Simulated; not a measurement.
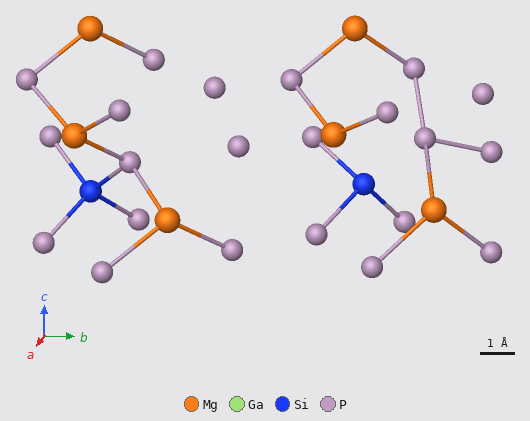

Two geometries of a defect cell of composition Mg15GaSi15P32 (cell charge +1), drawn at one scale. One is the start of a relaxation, the other its converged end. Style: ball-and-stick. Shown: the atoms within 4.2 Å of the atom that moves most (axes of the cell of the calculation (origin shifted)), slightly off an axis.

Computed with DFT, PBEsol, PAW, plane waves. Settings: plane-wave cutoff 420 eV; k-point mesh 1 × 1 × 1; mesh shifted by (0.25, 0.25, 0.25); no spin polarisation; atoms relaxed in a fixed cell; force threshold 0.03 eV/Å; at most 80 steps.

Q: Which one is relaxed?

A: The right one is the relaxed one. A P atom moves most: 1.36 Å along [−3 2 2]. By element the largest moves are P 1.36 Å, Si 0.37 Å, Mg 0.31 Å, Ga 0.21 Å. The lattice vectors keep their values. Some distances before and after: P–P 3.721 → 2.250 Å, P–P 3.604 → 2.320 Å, Mg–P 2.511 → 3.729 Å, Mg–P 2.557 → 3.136 Å. New bonds form: P–P (3.60 → 2.32 Å), P–P (3.72 → 2.25 Å). Bonds break: Mg–P (2.51 → 3.73 Å). Among the angles between lasting bonds that change: P–Si–P 109.4° → 100.0°, P–Si–P 108.3° → 114.7°, P–Si–P 113.4° → 107.3°. After 10 geometry steps the energy has fallen by 2.491 eV per cell of the calculation. The largest force component goes from 1.2 to 0.02 eV/Å. Cost: 120 s on 7 threads of Arm Neoverse-V2, peak memory 2.3 GiB.

Limits of the set-up: the cell is charged, on a uniform background, and energies carry no finite-size correction.
